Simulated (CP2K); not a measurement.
# CH10BNSi2 (SMILES CB(N)[SiH2][SiH3]), step by step

Aim: a geometry optimisation (GFN1-xTB), then a structure relaxation (GFN1-xTB), then a geometry optimisation (GFN1-xTB), then a geometry optimisation (GFN1-xTB), then a structure relaxation (GFN1-xTB), then a geometry optimisation (GFN1-xTB) of CH10BNSi2. 

The calculation is run with CP2K 2026.2.

5 further runs of the same task are left out: 1 that didn't finish, 4 set aside as unsound or not needed.

## Step 1: The structure to begin with

CH10BNSi2: 15 atoms, total charge 0, spin state singlet. SMILES: `CB(N)[SiH2][SiH3]`. One bond was lengthened or shortened from a relaxed shape. The run starts from this shape.

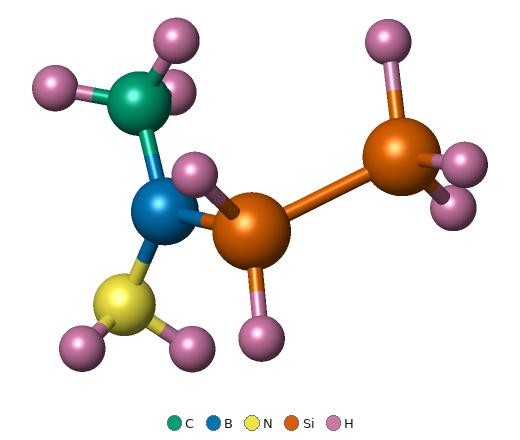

The structure, seen from a chosen angle (carbon teal, boron blue, nitrogen yellow, silicon orange, hydrogen pink).

## Step 2: A geometry optimisation at GFN1-xTB (held atoms (9, 3), held value 1.065 angstrom, restraint k 0.5 a.u.) (run 1)

Contents of job.inp:

```
&FORCE_EVAL
  METHOD QS
  &DFT
    CHARGE 0
    MULTIPLICITY 1
    # Quickstep
    &QS
      METHOD XTB
      EPS_DEFAULT 1.0E-10
      &XTB
        GFN_TYPE TBLITE
        &TBLITE
          METHOD GFN1
        &END TBLITE
        CHECK_ATOMIC_CHARGES F
      &END XTB
    &END QS
    &POISSON
      PERIODIC NONE
      POISSON_SOLVER ANALYTIC
    &END POISSON
    &SCF
      SCF_GUESS ATOMIC
      EPS_SCF 1.0E-07
      MAX_SCF 150
      ADDED_MOS 8
      &DIAGONALIZATION
        ALGORITHM STANDARD
      &END DIAGONALIZATION
      &MIXING
        METHOD DIRECT_P_MIXING
        ALPHA 0.4
      &END MIXING
      &SMEAR ON
        METHOD FERMI_DIRAC
        ELECTRONIC_TEMPERATURE [K] 300
      &END SMEAR
    &END SCF
    &PRINT
      &MOMENTS
        PERIODIC F
        REFERENCE COM
        MAX_MOMENT 1
      &END MOMENTS
      &MULLIKEN OFF
      &END MULLIKEN
      &HIRSHFELD OFF
      &END HIRSHFELD
    &END PRINT
  &END DFT
  &SUBSYS
    &CELL
      ABC [angstrom] 20.8 20.8 20.6
      PERIODIC NONE
    &END CELL
    &COORD
      UNIT bohr
      C     -3.4917849     0.0081504    -1.0892551
      B     -0.9244030    -1.2880128    -1.2026387
      N     -0.2291728    -2.7778728    -3.5634736
      Si     1.5331858    -1.0136245     1.6406432
      Si     2.3644763     3.0086575     2.2510248
      H     -5.1082566    -1.2999180    -1.3292504
      H     -3.6512778     1.4849714    -2.6709559
      H     -3.7561576     1.1268683     0.7018273
      H      1.5263318    -1.9745748    -4.1320751
      H      0.2324873    -4.6207338    -2.9043371
      H      0.1557645    -2.0677138     3.9597151
      H      3.7456772    -2.4490605     1.1234252
      H     -0.0577746     4.4958720     2.7880849
      H      4.0523797     3.2543219     4.4729647
      H      3.5680429     4.0172044     0.0098096
    &END COORD
    &TOPOLOGY
      &CENTER_COORDINATES
      &END CENTER_COORDINATES
    &END TOPOLOGY
    &COLVAR
      &DISTANCE
        ATOMS 9 3
      &END DISTANCE
    &END COLVAR
  &END SUBSYS
&END FORCE_EVAL
# ionic moves
&MOTION
  &GEO_OPT
    OPTIMIZER LBFGS
    MAX_ITER 100
    MAX_FORCE 0.001
    RMS_FORCE 6.7E-04
  &END GEO_OPT
  &CONSTRAINT
    &COLLECTIVE
      COLVAR 1
      INTERMOLECULAR T
      TARGET [angstrom] 1.0650
      &RESTRAINT
        K 0.5
      &END RESTRAINT
    &END COLLECTIVE
  &END CONSTRAINT
  # extra output
  &PRINT
    &TRAJECTORY
      &EACH
        GEO_OPT 1
      &END EACH
    &END TRAJECTORY
    &FORCES ON
      &EACH
        GEO_OPT 1
      &END EACH
    &END FORCES
    &RESTART OFF
    &END RESTART
    &RESTART_HISTORY OFF
    &END RESTART_HISTORY
  &END PRINT
&END MOTION
&GLOBAL
  PROJECT job
  RUN_TYPE GEO_OPT
  PRINT_LEVEL LOW
&END GLOBAL
```

Started as:

```
$ OMP_NUM_THREADS=1 cp2k.psmp job.inp > job.out
```

Output:

```text
CP2K| version string:                                       CP2K version 2026.2
[...]
 GLOBAL| Method name                                                        CP2K
[...]
 GLOBAL| Run type                                                        GEO_OPT
[...]
                             - Atoms:                                         15
[...]
                             - Spherical basis functions:                     50
[...]
 Number of electrons:                                                         30
[...]
  *** SCF run converged in    15 steps ***
[...]
 ENERGY| Total FORCE_EVAL ( QS ) energy [hartree]            -15.804923942175947
[...]
 OPT| Step number                                                              1
[...]
 OPT| Total energy [hartree]                                      -15.8138592552
[...]
 OPT| Step number                                                             94
[...]
 OPT| Total energy [hartree]                                      -15.8616512055
[...]
 OPT| Step number                                                             95
[...]
 OPT| Total energy [hartree]                                      -15.8616548721
[...]
 ***                    GEOMETRY OPTIMIZATION COMPLETED                      ***
[...]
  *** SCF run converged in     1 steps ***
[...]
  Fermi energy:                                                -0.31236998402178
[...]
 TB_DIPOLE| Moment [Debye]         -0.39886499      -1.36187894      -2.22485358
 TB_DIPOLE| Derivative [a.u.]       0.00000000       0.00000000       0.00000000
 ENERGY| Total FORCE_EVAL ( QS ) energy [hartree]            -15.861654872106303
[...]
```

Run time: 6.3 s. Hardware: 1 thread of Arm Neoverse N1, shared host; peak memory 0.14 GiB.

The path in brief:

| step | energy from the first frame kept (eV) |
| --- | --- |
| 1 | 0.0000 |
| 5 | -0.1404 |
| 9 | -0.2777 |
| 13 | -0.3063 |
| 17 | -0.3195 |
| 21 | -0.3441 |
| 25 | -0.4837 |
| 29 | -0.7325 |
| 33 | -1.0705 |
| 37 | -1.2115 |
| 41 | -1.2350 |
| 45 | -1.2569 |
| 49 | -1.2685 |
| 53 | -1.2784 |
| 57 | -1.2827 |
| 61 | -1.2872 |
| 65 | -1.2887 |
| 69 | -1.2925 |
| 73 | -1.2945 |
| 77 | -1.2970 |
| 81 | -1.2982 |
| 85 | -1.2992 |
| 89 | -1.2998 |
| 93 | -1.3004 |
| 96 | -1.3006 |

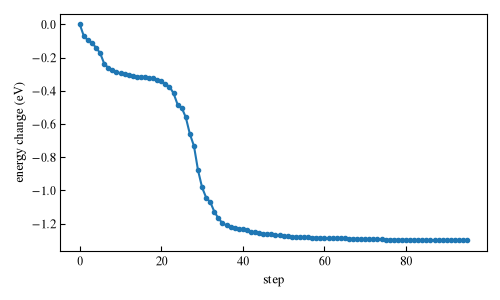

Energy along the run.

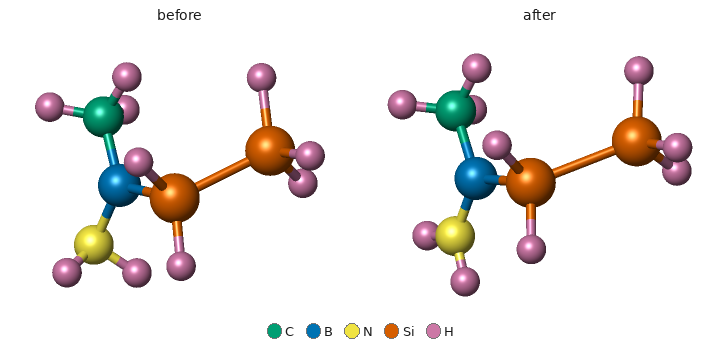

Before and after, at one scale.

After the run. Bond lengths: C1–B2 1.596 Å, B2–N3 1.406 Å, B2–Si4 2.002 Å, Si4–Si5 2.323 Å, C1–H6 1.091 Å, C1–H7 1.091 Å, C1–H8 1.090 Å, N3–H9 1.049 Å, N3–H10 1.004 Å, Si4–H11 1.469 Å, Si4–H12 1.468 Å, Si5–H13 1.465 Å, Si5–H14 1.463 Å, Si5–H15 1.465 Å. Some angles: C1–B2–N3 116.0°, C1–B2–Si4 123.1°, N3–B2–Si4 120.9°, B2–Si4–Si5 115.9°, B2–C1–H6 111.2°, B2–C1–H7 110.8°, B2–C1–H8 112.3°, B2–N3–H9 122.9°, B2–N3–H10 124.2°, B2–Si4–H11 108.1°.

## Step 3: A structure relaxation at GFN1-xTB (held atoms (9, 3), held value 1.3313 angstrom, restraint k 0.5 a.u.) (run 2)

Contents of molecule.inp:

```
&GLOBAL
  PROJECT_NAME molecule
  RUN_TYPE GEO_OPT
  PRINT_LEVEL LOW
&END

&FORCE_EVAL
  METHOD Quickstep
  &DFT
    CHARGE 0
    MULTIPLICITY 1
    &QS
      METHOD XTB
      EPS_DEFAULT 1.0E-10
      &XTB
        GFN_TYPE TBLITE
        &TBLITE
          METHOD GFN1
        &END
        CHECK_ATOMIC_CHARGES F
      &END
    &END
    &POISSON
      PERIODIC NONE
      POISSON_SOLVER ANALYTIC
    &END
    ! SCF settings
    &SCF
      SCF_GUESS ATOMIC
      EPS_SCF 1.0E-07
      MAX_SCF 150
      ADDED_MOS 8
      &DIAGONALIZATION
        ALGORITHM STANDARD
      &END
      &MIXING
        METHOD DIRECT_P_MIXING
        ALPHA 0.4
      &END
      &SMEAR ON
        METHOD FERMI_DIRAC
        ELECTRONIC_TEMPERATURE [K] 300
      &END
    &END
    &PRINT
      &MOMENTS
        PERIODIC F
        REFERENCE COM
        MAX_MOMENT 1
      &END
      &MULLIKEN OFF
      &END
      &HIRSHFELD OFF
      &END
    &END
  &END
  ! structure
  &SUBSYS
    &CELL
      ABC [angstrom] 20.8 20.8 20.6
      PERIODIC NONE
    &END
    &COORD
      UNIT bohr
      C     -3.9307418    -0.1927124    -0.9470778
      B     -1.3633599    -1.4888755    -1.0604614
      N     -0.6681297    -2.9787356    -3.4212962
      Si     1.0942289    -1.2144873     1.7828205
      Si     1.9255194     2.8077948     2.3932021
      H     -5.5472136    -1.5007808    -1.1870730
      H     -4.0902347     1.2841086    -2.5287786
      H     -4.1951145     0.9260055     0.8440046
      H      1.5263318    -1.9745748    -4.1320751
      H     -0.2064696    -4.8215965    -2.7621598
      H     -0.2831925    -2.2685765     4.1018924
      H      3.3067203    -2.6499233     1.2656025
      H     -0.4967315     4.2950092     2.9302622
      H      3.6134228     3.0534592     4.6151421
      H      3.1290860     3.8163416     0.1519869
    &END
    &TOPOLOGY
      &CENTER_COORDINATES
      &END
    &END
    &COLVAR
      &DISTANCE
        ATOMS 9 3
      &END
    &END
  &END
&END

&MOTION
  &GEO_OPT
    OPTIMIZER LBFGS
    MAX_ITER 100
    MAX_FORCE 0.001
    RMS_FORCE 6.7E-04
  &END
  &CONSTRAINT
    &COLLECTIVE
      COLVAR 1
      INTERMOLECULAR T
      TARGET [angstrom] 1.3313
      &RESTRAINT
        K 0.5
      &END
    &END
  &END
  &PRINT
    &TRAJECTORY
      &EACH
        GEO_OPT 1
      &END
    &END
    &FORCES ON
      &EACH
        GEO_OPT 1
      &END
    &END
    &RESTART OFF
    &END
    &RESTART_HISTORY OFF
    &END
  &END
&END
```

Started as:

```
$ OMP_NUM_THREADS=1 cp2k.psmp molecule.inp > molecule.out
```

Output:

```text
CP2K| version string:                                       CP2K version 2026.2
[...]
 GLOBAL| Method name                                                        CP2K
[...]
 GLOBAL| Run type                                                        GEO_OPT
[...]
                             - Atoms:                                         15
[...]
                             - Spherical basis functions:                     50
[...]
 Number of electrons:                                                         30
[...]
  *** SCF run converged in    15 steps ***
[...]
 ENERGY| Total FORCE_EVAL ( QS ) energy [hartree]            -15.767165553438636
[...]
 OPT| Step number                                                              1
[...]
 OPT| Total energy [hartree]                                      -15.7767391555
[...]
 OPT| Step number                                                             61
[...]
 OPT| Total energy [hartree]                                      -15.8240405798
[...]
 OPT| Step number                                                             62
[...]
 OPT| Total energy [hartree]                                      -15.8240465370
[...]
 ***                    GEOMETRY OPTIMIZATION COMPLETED                      ***
[...]
  *** SCF run converged in     1 steps ***
[...]
  Fermi energy:                                                -0.31007244532874
[...]
 TB_DIPOLE| Moment [Debye]         -0.41462580      -1.42209586      -2.10721124
 TB_DIPOLE| Derivative [a.u.]       0.00000000       0.00000000       0.00000000
 ENERGY| Total FORCE_EVAL ( QS ) energy [hartree]            -15.824046537012373
[...]
```

Run time: 4.2 s. Hardware: 1 thread of Arm Neoverse N1, shared host; peak memory 0.14 GiB.

Steps, from the record of the run:

| step | energy from the first frame kept (eV) |
| --- | --- |
| 1 | 0.0000 |
| 4 | -0.2147 |
| 7 | -0.3521 |
| 10 | -0.3792 |
| 13 | -0.3989 |
| 16 | -0.4059 |
| 19 | -0.4120 |
| 22 | -0.4148 |
| 25 | -0.4169 |
| 28 | -0.4295 |
| 31 | -0.5439 |
| 34 | -0.7229 |
| 37 | -0.8900 |
| 40 | -1.0602 |
| 43 | -1.2041 |
| 46 | -1.2275 |
| 49 | -1.2473 |
| 52 | -1.2657 |
| 55 | -1.2785 |
| 58 | -1.2851 |
| 61 | -1.2871 |
| 63 | -1.2873 |

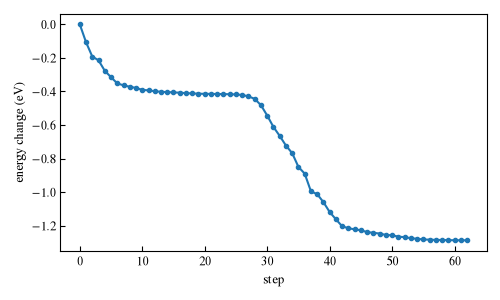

Energy along the run.

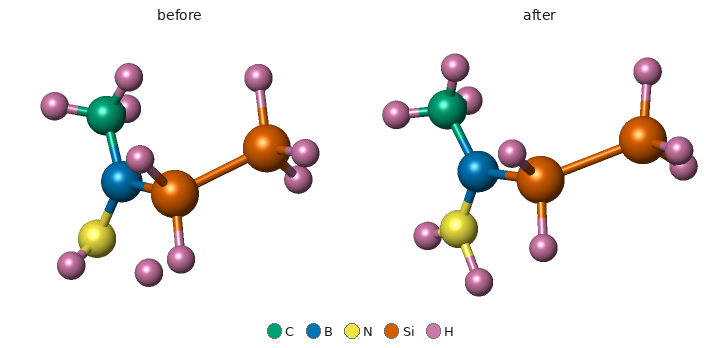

Before and after, at one scale.

After the run. Bond lengths: C1–B2 1.594 Å, B2–N3 1.404 Å, B2–Si4 2.003 Å, Si4–Si5 2.323 Å, C1–H6 1.092 Å, C1–H7 1.092 Å, C1–H8 1.090 Å, N3–H10 1.005 Å, Si4–H11 1.470 Å, Si4–H12 1.471 Å, Si5–H13 1.464 Å, Si5–H14 1.464 Å, Si5–H15 1.463 Å. Some angles: C1–B2–N3 115.4°, C1–B2–Si4 129.8°, N3–B2–Si4 114.8°, B2–Si4–Si5 123.5°, B2–C1–H6 112.2°, B2–C1–H7 109.4°, B2–C1–H8 112.3°, B2–N3–H10 128.2°, B2–Si4–H11 108.6°, B2–Si4–H12 105.7°. A long bond or contact: N3–H9 1.278 Å.

## Step 4: A geometry optimisation at GFN1-xTB (held atoms (9, 3), held value 1.5975 angstrom, restraint k 0.5 a.u.) (run 3)

Contents of job.inp:

```
&GLOBAL
    PROJECT_NAME job
    RUN_TYPE GEO_OPT
    PRINT_LEVEL LOW
&END GLOBAL

&FORCE_EVAL
    METHOD QS
    &DFT
        &QS
            METHOD XTB
            EPS_DEFAULT 1.0E-10
            &XTB
                GFN_TYPE TBLITE
                &TBLITE
                    METHOD GFN1
                &END TBLITE
                CHECK_ATOMIC_CHARGES F
            &END XTB
        &END QS
        &POISSON
            PERIODIC NONE
            POISSON_SOLVER ANALYTIC
        &END POISSON
        &SCF
            SCF_GUESS ATOMIC
            EPS_SCF 1.0E-07
            MAX_SCF 150
            ADDED_MOS 8
            &DIAGONALIZATION
                ALGORITHM STANDARD
            &END DIAGONALIZATION
            &MIXING
                METHOD DIRECT_P_MIXING
                ALPHA 0.4
            &END MIXING
            &SMEAR ON
                METHOD FERMI_DIRAC
                ELECTRONIC_TEMPERATURE [K] 300
            &END SMEAR
        &END SCF
        &PRINT
            &MOMENTS
                PERIODIC F
                REFERENCE COM
                MAX_MOMENT 1
            &END MOMENTS
            &MULLIKEN OFF
            &END MULLIKEN
            &HIRSHFELD OFF
            &END HIRSHFELD
        &END PRINT
    &END DFT
    &SUBSYS
        &CELL
            ABC 20.8 20.8 20.7
            PERIODIC NONE
        &END CELL
        &COORD
            UNIT bohr
            C     -4.3695362    -0.3934996    -0.8049534
            B     -1.8021543    -1.6896627    -0.9183370
            N     -1.1069241    -3.1795228    -3.2791718
            Si     0.6554345    -1.4152745     1.9249450
            Si     1.4867250     2.6070076     2.5353265
            H     -5.9860080    -1.7015680    -1.0449486
            H     -4.5290291     1.0833214    -2.3866542
            H     -4.6339089     0.7252183     0.9861290
            H      1.5263318    -1.9745748    -4.1320751
            H     -0.6452640    -5.0223837    -2.6200354
            H     -0.7219869    -2.4693637     4.2440169
            H      2.8679258    -2.8507104     1.4077269
            H     -0.9355259     4.0942220     3.0723867
            H      3.1746284     2.8526720     4.7572665
            H      2.6902916     3.6155544     0.2941113
        &END COORD
        &TOPOLOGY
            &CENTER_COORDINATES
            &END CENTER_COORDINATES
        &END TOPOLOGY
        &COLVAR
            &DISTANCE
                ATOMS 9 3
            &END DISTANCE
        &END COLVAR
    &END SUBSYS
&END FORCE_EVAL

&MOTION
    &GEO_OPT
        OPTIMIZER LBFGS
        MAX_ITER 100
        MAX_FORCE 0.001
        RMS_FORCE 6.7E-04
    &END GEO_OPT
    &CONSTRAINT
        &COLLECTIVE
            COLVAR 1
            INTERMOLECULAR T
            TARGET [angstrom] 1.5975
            &RESTRAINT
                K 0.5
            &END RESTRAINT
        &END COLLECTIVE
    &END CONSTRAINT
    &PRINT
        &TRAJECTORY
            &EACH
                GEO_OPT 1
            &END EACH
        &END TRAJECTORY
        &FORCES ON
            &EACH
                GEO_OPT 1
            &END EACH
        &END FORCES
        &RESTART OFF
        &END RESTART
        &RESTART_HISTORY OFF
        &END RESTART_HISTORY
    &END PRINT
&END MOTION
```

Started as:

```
$ OMP_NUM_THREADS=1 cp2k.psmp -i job.inp -o job.out
```

Output:

```text
CP2K| version string:                                       CP2K version 2026.2
[...]
 GLOBAL| Method name                                                        CP2K
[...]
 GLOBAL| Run type                                                        GEO_OPT
[...]
                             - Atoms:                                         15
[...]
                             - Spherical basis functions:                     50
[...]
 Number of electrons:                                                         30
[...]
  *** SCF run converged in    16 steps ***
[...]
 ENERGY| Total FORCE_EVAL ( QS ) energy [hartree]            -15.717765497718670
[...]
 OPT| Step number                                                              1
[...]
 OPT| Total energy [hartree]                                      -15.7275708408
[...]
 OPT| Step number                                                             90
[...]
 OPT| Total energy [hartree]                                      -15.7718001533
[...]
 OPT| Step number                                                             91
[...]
 OPT| Total energy [hartree]                                      -15.7718074414
[...]
 ***                    GEOMETRY OPTIMIZATION COMPLETED                      ***
[...]
  *** SCF run converged in     1 steps ***
[...]
  Fermi energy:                                                -0.31520413720916
[...]
 TB_DIPOLE| Moment [Debye]         -0.37738239      -1.16865755      -2.03733145
 TB_DIPOLE| Derivative [a.u.]       0.00000000       0.00000000       0.00000000
 ENERGY| Total FORCE_EVAL ( QS ) energy [hartree]            -15.771807441405716
[...]
```

It took 6.3 s on 1 thread of Arm Neoverse N1, shared host; peak memory 0.14 GiB.

Steps, from the record of the run:

| step | energy from the first frame kept (eV) |
| --- | --- |
| 1 | 0.0000 |
| 5 | -0.3104 |
| 9 | -0.3943 |
| 13 | -0.4284 |
| 17 | -0.4349 |
| 21 | -0.4414 |
| 25 | -0.4440 |
| 29 | -0.4479 |
| 33 | -0.4524 |
| 37 | -0.4591 |
| 41 | -0.4658 |
| 45 | -0.4710 |
| 49 | -0.4826 |
| 53 | -0.5130 |
| 57 | -0.6237 |
| 61 | -0.9392 |
| 65 | -1.1362 |
| 69 | -1.1734 |
| 73 | -1.1865 |
| 77 | -1.1955 |
| 81 | -1.1997 |
| 85 | -1.2018 |
| 89 | -1.2031 |
| 92 | -1.2037 |

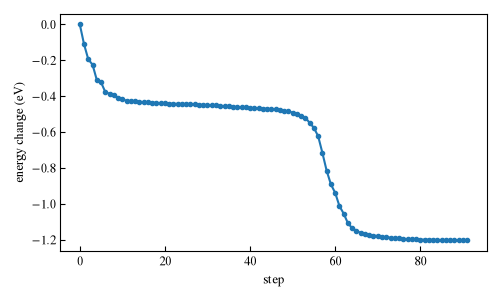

Energy along the run.

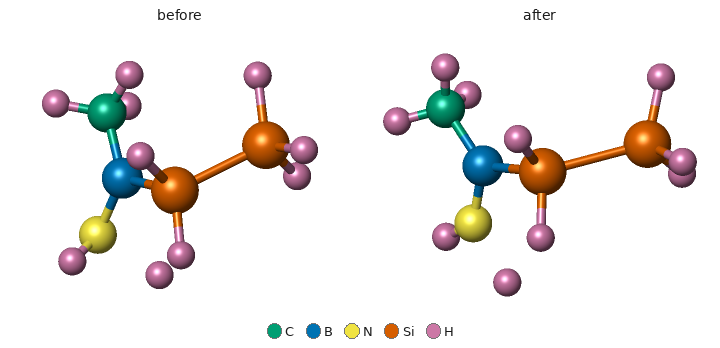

Before and after, at one scale.

After the run. Bond lengths: C1–B2 1.596 Å, B2–N3 1.394 Å, B2–Si4 2.001 Å, Si4–Si5 2.321 Å, C1–H6 1.091 Å, C1–H7 1.092 Å, C1–H8 1.089 Å, N3–H10 1.005 Å, Si4–H11 1.471 Å, Si4–H12 1.472 Å, Si5–H13 1.461 Å, Si5–H14 1.463 Å, Si5–H15 1.462 Å. Some angles: C1–B2–N3 114.7°, C1–B2–Si4 132.7°, N3–B2–Si4 112.6°, B2–Si4–Si5 122.7°, B2–C1–H6 111.4°, B2–C1–H7 110.1°, B2–C1–H8 112.2°, B2–N3–H10 133.0°, B2–Si4–H11 111.0°, B2–Si4–H12 105.5°. A long bond or contact: N3–H9 1.545 Å.

## Step 5: A structure relaxation at GFN1-xTB (held atoms (9, 3), held value 1.8638 angstrom, restraint k 0.5 a.u.) (run 4)

Contents of run.inp:

```
&GLOBAL
    PROJECT_NAME run
    RUN_TYPE GEO_OPT
    PRINT_LEVEL LOW
&END GLOBAL

&FORCE_EVAL
    METHOD QUICKSTEP
    &DFT
        CHARGE 0
        MULTIPLICITY 1
        &QS
            METHOD XTB
            EPS_DEFAULT 1.0E-10
            &XTB
                GFN_TYPE TBLITE
                &TBLITE
                    METHOD GFN1
                &END TBLITE
                CHECK_ATOMIC_CHARGES F
            &END XTB
        &END QS
        &POISSON
            PERIODIC NONE
            POISSON_SOLVER ANALYTIC
        &END POISSON
        &SCF
            SCF_GUESS ATOMIC
            EPS_SCF 1.0E-07
            MAX_SCF 150
            ADDED_MOS 8
            &DIAGONALIZATION
                ALGORITHM STANDARD
            &END DIAGONALIZATION
            &MIXING
                METHOD DIRECT_P_MIXING
                ALPHA 0.4
            &END MIXING
            &SMEAR ON
                METHOD FERMI_DIRAC
                ELECTRONIC_TEMPERATURE [K] 300
            &END SMEAR
        &END SCF
        &PRINT
            &MOMENTS
                PERIODIC F
                REFERENCE COM
                MAX_MOMENT 1
            &END MOMENTS
            &MULLIKEN OFF
            &END MULLIKEN
            &HIRSHFELD OFF
            &END HIRSHFELD
        &END PRINT
    &END DFT
    &SUBSYS
        &CELL
            ABC [angstrom] 20.8 20.8 20.8
            PERIODIC NONE
        &END CELL
        &COORD
            UNIT bohr
            C     -4.8084951    -0.5943623    -0.6627761
            B     -2.2411131    -1.8905255    -0.7761597
            N     -1.5458829    -3.3803856    -3.1369945
            Si     0.2164757    -1.6161372     2.0671223
            Si     1.0477662     2.4061448     2.6775038
            H     -6.4249668    -1.9024308    -0.9027713
            H     -4.9679879     0.8824586    -2.2444769
            H     -5.0728677     0.5243555     1.1283063
            H      1.5263318    -1.9745748    -4.1320751
            H     -1.0842228    -5.2232465    -2.4778580
            H     -1.1609457    -2.6702265     4.3861942
            H      2.4289670    -3.0515732     1.5499042
            H     -1.3744847     3.8933593     3.2145640
            H      2.7356696     2.6518092     4.8994438
            H      2.2513328     3.4146916     0.4362886
        &END COORD
        &TOPOLOGY
            &CENTER_COORDINATES
            &END CENTER_COORDINATES
        &END TOPOLOGY
        &COLVAR
            &DISTANCE
                ATOMS 9 3
            &END DISTANCE
        &END COLVAR
    &END SUBSYS
&END FORCE_EVAL

&MOTION
    &GEO_OPT
        OPTIMIZER LBFGS
        MAX_ITER 100
        MAX_FORCE 0.001
        RMS_FORCE 6.7E-04
    &END GEO_OPT
    &CONSTRAINT
        &COLLECTIVE
            COLVAR 1
            INTERMOLECULAR T
            TARGET [angstrom] 1.8638
            &RESTRAINT
                K 0.5
            &END RESTRAINT
        &END COLLECTIVE
    &END CONSTRAINT
    &PRINT
        &TRAJECTORY
            &EACH
                GEO_OPT 1
            &END EACH
        &END TRAJECTORY
        &FORCES ON
            &EACH
                GEO_OPT 1
            &END EACH
        &END FORCES
        &RESTART OFF
        &END RESTART
        &RESTART_HISTORY OFF
        &END RESTART_HISTORY
    &END PRINT
&END MOTION
```

Started as:

```
$ OMP_NUM_THREADS=1 cp2k.psmp run.inp > run.out
```

Output:

```text
CP2K| version string:                                       CP2K version 2026.2
 CP2K| Input file name                                                   run.inp

[... 173 lines left out ...]
  Self-consistent dispersion energy:                            0.00000000000000
[... 319 lines left out ...]
 OPT| Convergence limit for maximum gradient                        0.0010000000
[... 335 lines left out ...]
 TB_DIPOLE| Ref. Point [Bohr]      20.68402653      19.72675494      20.04244899
[... 333 lines left out ...]
 OPT| Convergence limit for RMS step size                           0.0015000000
[... 341 lines left out ...]
  *** SCF run converged in     9 steps ***
[... 318 lines left out ...]
  Fermi energy:                                                -0.28336470279401
[... 317 lines left out ...]
 TB_DIPOLE| Derivative [a.u.]       0.00000000       0.00000000       0.00000000
[... 332 lines left out ...]
 OPT| Maximum gradient is converged                                           NO
[... 324 lines left out ...]
 write_final_structure: Done!
[... 27 lines left out ...]
 -------------------------------------------------------------------------------
```

Run time: 7.2 s. Hardware: 1 thread of Arm Neoverse N1, shared host; peak memory 0.14 GiB.

The iterations ended before the threshold was met.

(Continued in part 2 of 2.)
